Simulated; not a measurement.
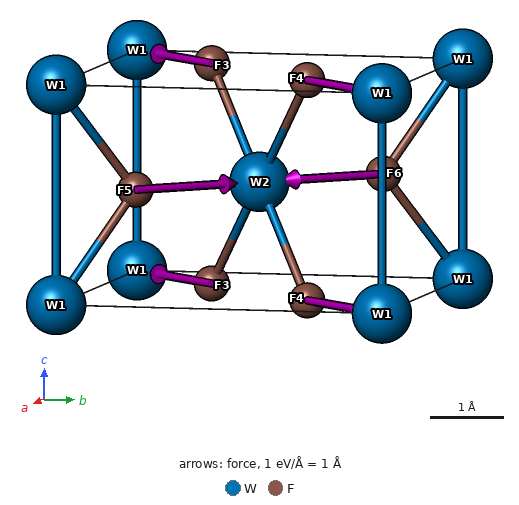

Starting geometry of crystalline WF₂ (built on the rutile type) (coarse preliminary run) with the computed forces as purple arrows. A ball-and-stick model of the cell of the calculation, seen slightly off an axis.

Method: DFT PBEsol, scalar-relativistic, plane waves, PAW. (plane-wave cutoff 420 eV; k-point mesh 4 × 4 × 6; occupations gaussian; smearing width 0.1 eV; collinear spin; cell and atoms relaxed; force threshold 0.05 eV/Å; at most 80 steps)

Q: Is this structure relaxed? If not, where do the atoms go?

A: It isn't relaxed: the largest force vector, on F atoms, is 1.67 eV/Å. The atoms end up moving mostly along the starting forces (cosine between the two patterns 1.00). Over 10 accepted moves (14 points after the start) the energy falls by 3.760 eV per cell of the calculation. The largest force component goes from 1.2 to 0.0085 eV/Å. Pressure: 44.63 GPa at the start and 0.06 GPa at the end. The line search rejected the trial steps at points 6, 8 of the run, counted from 0. At 2 points the geometry stayed and the basis and grid were re-selected for the new cell (energy shift of 0.413 eV per cell of the calculation at most each time). The largest moves relative to the cell, 0.19 Å, are those of F3, F4, F5 and F6. F3 goes along [−1 −1 0]. W stays in place. The drawn cell changes as follows: a = b 4.653 → 5.437 Å (+16.9 %), c 3.071 → 2.627 Å (−14.5 %); the volume changes by +16.8 %. Among the contacts that change: W1–W1 3.071 → 2.627 Å, W1–F3 2.007 → 2.151 Å, W1–F5 2.001 → 2.144 Å. Among the angles between lasting bonds that change: W2–F3–W2 100.2° → 75.6°, W1–F3–W2 129.9° → 142.2°. The space group stays P4_2/mnm (No. 136). The program noted that the starting moments weren't kept. Cost: 3.8 min on 1 thread of Arm Neoverse N1, on a shared host, peak memory 0.41 GiB.
